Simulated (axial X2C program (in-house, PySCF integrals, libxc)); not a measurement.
## Run report: TlLi⁻, relativistic diatomic calculation

TlLi⁻, single determinant with M_S = 1/2 and |Λ| = 1. Level asked for: HF, spin-free X2C-1e, Tl dyall-acv3z, Li dyall-av3z (cores contracted) (axial X2C program (in-house, PySCF integrals, libxc)).

**The input**
```
{"zs": [81, 3], "q": -1, "bas": ["dyall-acv3z", "dyall-av3z"], "levels": ["PBE0", "HF", "B3LYP"], "cc": true, "r0": 2.77, "thr": -2.0, "nmax": 90, "npts": 10, "nst": 2, "ntry": 6}
```

The line is the task of a batch: nuclear charges, charge, bases, the levels to run, a first guess of the distance and further settings. This report covers HF without spin-orbit coupling. The log is that of the reference distance 2.945 Å.

Hardware: 1 thread of Arm Neoverse V1, 24 GiB of memory available, shared host.

The run was one of a batch that the task file lists, launched with:
```bash
python <driver script> task.json out
```

**Output**
```
spin-free X2C-1e  HF
basis functions 229  fitting functions 1147  grid points 5086
iter        total energy     max residual
   1     -20251.208354159     6.03e-01
   2     -20251.244346071     1.69e-02
   3     -20251.247294679     4.66e-02
   4     -20251.249032706     2.52e-02
   5     -20251.249653234     1.84e-03
   6     -20251.249744432     3.71e-03
   7     -20251.249752689     6.75e-04
   8     -20251.249754382     5.80e-04
   9     -20251.249754749     2.68e-04
  10     -20251.249754830     1.80e-05
  11     -20251.249754843     4.12e-05
  12     -20251.249754846     1.43e-05
  13     -20251.249754847     9.55e-07
converged
one-electron -27834.95565735  Coulomb 7922.76454702  exact exchange -382.72250267  xc functional 0.00000000  nuclear repulsion 43.66385815
correlated 15  virtual 297  natural virtual 90  E(MP2) -0.469404010  MP2 remainder -0.022154421
iter   CCSD correlation   residual
   1     -0.404121731   1.36e-01
   2     -0.416004822   5.05e-02
   3     -0.417029065   2.75e-02
   4     -0.417081274   1.26e-02
   5     -0.417228650   5.56e-03
   6     -0.417247904   2.60e-03
   7     -0.417248179   9.56e-04
   8     -0.417259532   3.33e-04
   9     -0.417255235   1.10e-04
  10     -0.417256368   3.89e-05
  11     -0.417256245   1.26e-05
  12     -0.417256453   4.54e-06
  13     -0.417256463   1.94e-06
(T) -0.01472387637465973  T1 0.0307  D1 0.0896  max T2 0.075
```

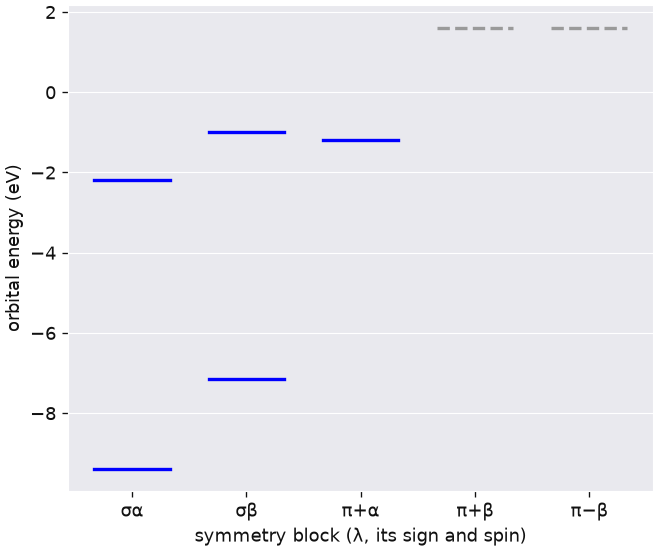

Fig. 1: Orbital energies near the frontier at 2.94 Å, filled (solid) and empty (dashed); a label such as π−α means λ = −1 and α spin. The highest filled orbital (σβ; 52 % Li s, 28 % Li p) lies at −0.99 eV, the lowest empty one (π+β; 100 % Li p) at 1.61 eV.

**What the run reported**

| quantity | value |
| --- | --- |
| outcome | not converged in a step after the SCF shown |
| largest ⟨S²⟩ along the curve | 1.63 |
| wall time | 7 s |
| peak memory | 1 GiB |

**Diagnosis**

The SCF whose log is shown converged, but a later step did not. The run therefore gave no full result. Hartree–Fock lacks correlation, so it usually binds too weakly. ⟨S²⟩ reaches 1.63 where a pure state of this multiplicity has 0.75, so the determinant is spin-contaminated.
